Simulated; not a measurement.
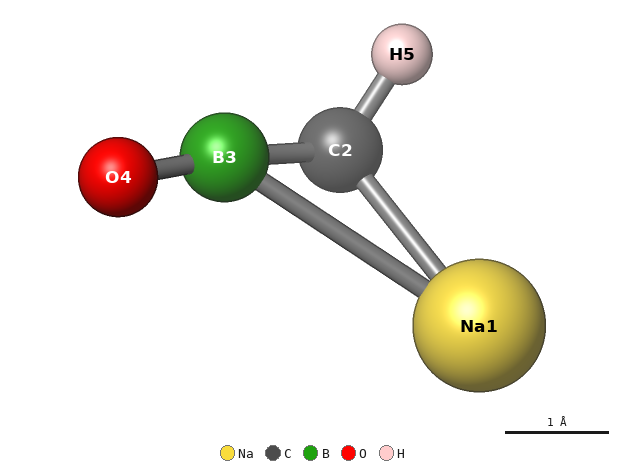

Orthographic view. Atoms fade into the background with distance from the viewer. State: charge −1, singlet. The geometry was computed by an optimisation with PBE-D4/def2-SVPD. No frequency run is at hand to confirm it as a minimum.

Give the geometry as a Z-matrix, atoms in numerical order, with these reference atoms: 2 to 1; 3 to 2, 1; 4 to 3, 1, 2; 5 to 2, 3, 1.

```
Na 
C    1   2.296
B    2   1.471   1   102.3
O    3   1.264   1   129.8   2   169.1
H    2   1.110   3   119.4   1  -120.0
```

The run behind this (5 atoms in its input) took 78 s of wall time on 2 threads of Intel Xeon Platinum 8488C. The host was shared, so the time is rough. The program was a development build.
